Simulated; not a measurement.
## Electronic structure of CH₄OSSi in real space

```xyz
8

H    -0.1059   -0.3093   -2.4561
S     0.2456   -2.0941   -0.6536
C     0.0587   -0.4818   -0.5988
Si    0.0022    0.4769    1.0428
O    -0.1124    0.2761   -1.6786
H    -1.4188    0.5270    1.4689
H     0.5103    1.8573    0.8409
H     0.8203   -0.2521    2.0347
```

The product side of a reaction path; geometry: PBE0-D4/def2-TZVP.

Level of theory: RKS PBE0-D4/def2-TZVPP.

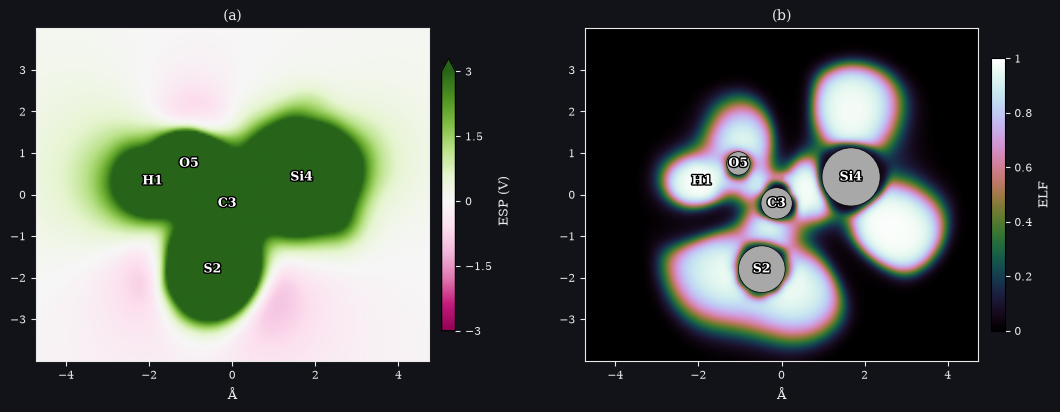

Figure 1. (a) molecular electrostatic potential; (b) ELF on the plane of atoms Si4, C3 and O5. Grey discs cover the atomic cores in the ELF map.

### Read the bonding off the picture.

Atoms in the plane: H, S, C, Si and O.
C–O (1.33 Å): the ELF peaks at about 0.85 between the atoms, as expected for a shared but strongly polarised pair.
C–S (1.62 Å): the ELF peaks at about 0.90 between the atoms: a covalent bond.
C–Si (1.90 Å): the ELF peaks at about 1 between the atoms, as expected for a covalent bond.
O–H (0.97 Å): the ELF climbs to about 1 towards the hydrogen, as it does in any bond to H; an ordinary covalent bond to hydrogen.
The ELF also peaks beside S2 and O5, away from the bonds: lone-pair regions.
In this plane, outside the dense part of the molecule, the potential is most negative (−1.0 V) near S2.

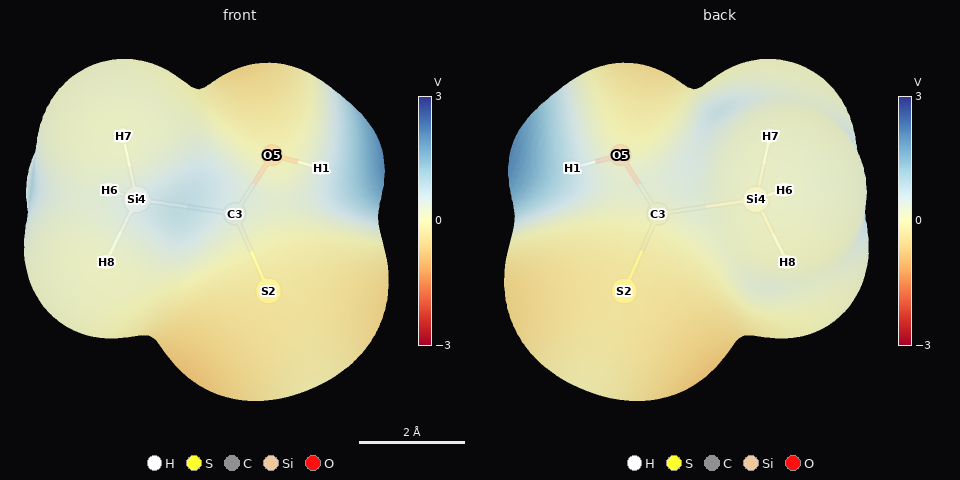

Figure 2. The electrostatic potential painted on the density surface at 0.001 e/bohr³, seen from the front and from behind; red is negative and blue positive.

### Where is the surface potential most negative and most positive?

The most negative region (about −0.8 V, or −18 kcal/mol for a unit charge) lies over S2, the most positive (about +2.0 V, or +46 kcal/mol for a unit charge) over H1.

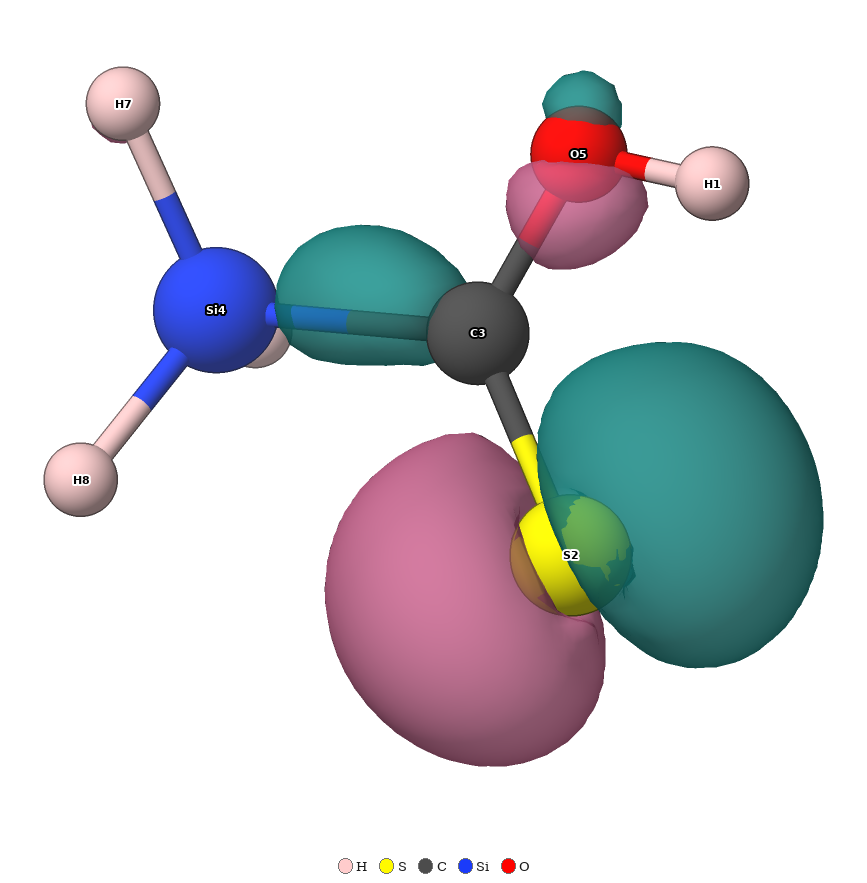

Figure 3. The HOMO at ±0.15 Å⁻³ᐟ² (teal and pink are the two phases), seen at a tilt.

### Describe this orbital and give its energy.

By Hirshfeld shares it lies mainly on S2 (about 80 %) and C3 (about 10 %); largely a lone pair of S2. Its energy is −6.89 eV.

The PBE0-D4/def2-TZVPP run behind this (8 atoms in its input) took 1.9 s on 4 threads of Arm Neoverse V1. Command: `dft run in.yaml --threads 4 --pin off --events-out ev --progress --plain --max-ram 9574MiB`. The host was shared, so the time is rough. The program was a development build.
